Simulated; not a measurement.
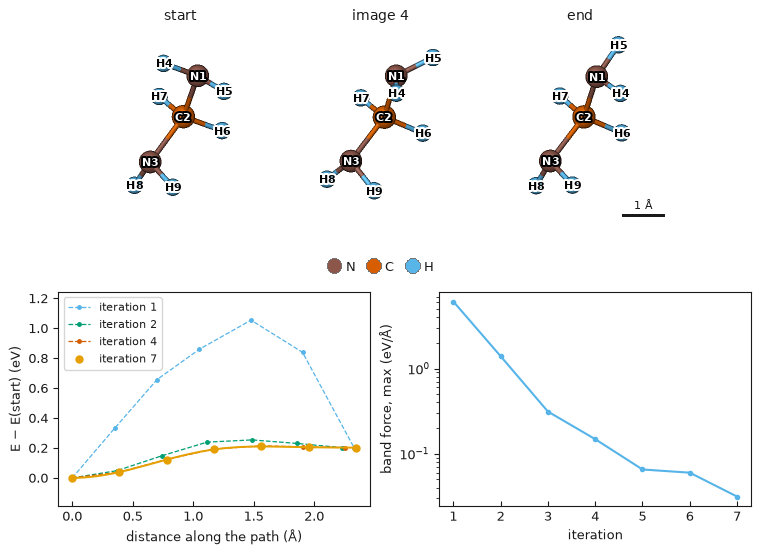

A nudged-elastic-band calculation for CH₆N₂. Images are numbered from 0 (start) to 6 (end). The plot follows the band through its iterations. Style: ball-and-stick. Shown from a free direction.

All numbers below come from RHF/def2-SVP. Set-up: 5 movable images; climbing image; force threshold 0.05 eV/Å; iteration limit 60; starting path through a guess of the saddle point.

Question: How did the profile develop, and is the result final?

Answer: The result is final at these settings. The band converged in 7 iterations. The largest component of the band force went from 6.1 to 0.031 eV/Å. The climbing image converged on the top of the path. Its vibrational analysis gives one imaginary mode (201i cm⁻¹), as a transition state must have. So low a barrier is close to what the force threshold can resolve. The first iteration put the highest image at 1.054 eV. The energy climbs by 0.210 eV to image 4 and then falls by 0.008 eV, so the end point sits at +0.202 eV.

The run took 32 s on 1 thread of Arm Neoverse V1, with other jobs on the host, peak memory 0.13 GiB.
